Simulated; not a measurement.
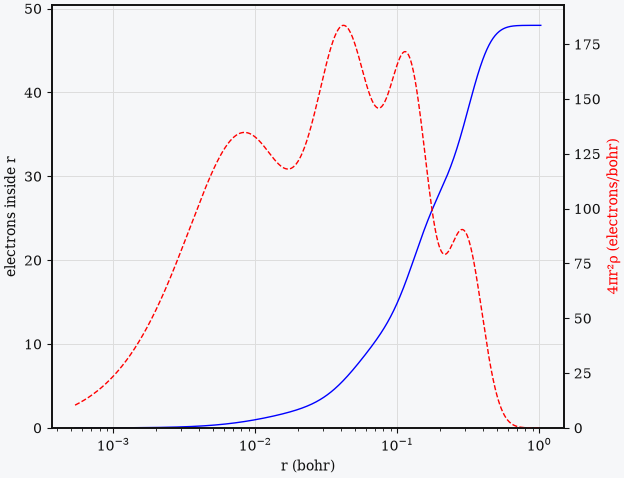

System: the Np⁴⁵⁺ ion, configuration [Kr] 4d10 4f2 (high spin). Computed with the in-house radial solver: scalar-relativistic Kohn-Sham, exchange-only LDA, spin-polarised, spherical densities, point nucleus.

The plot shows the number of electrons inside radius r (solid) and the radial density 4πr²ρ (dashed).

What does the plot show?

The count levels off at 48 electrons. Half of them lie within 0.158 bohr, 90 % within 0.387 bohr and 99 % within 0.549 bohr. The radial density has minima at 0.0169, 0.0737 and 0.215 bohr, where the count stands at 1.8, 10.9 and 29.4; these part the shells that the density resolves.

Run time: the run behind this took 0.2 s on one thread (processor not recorded).
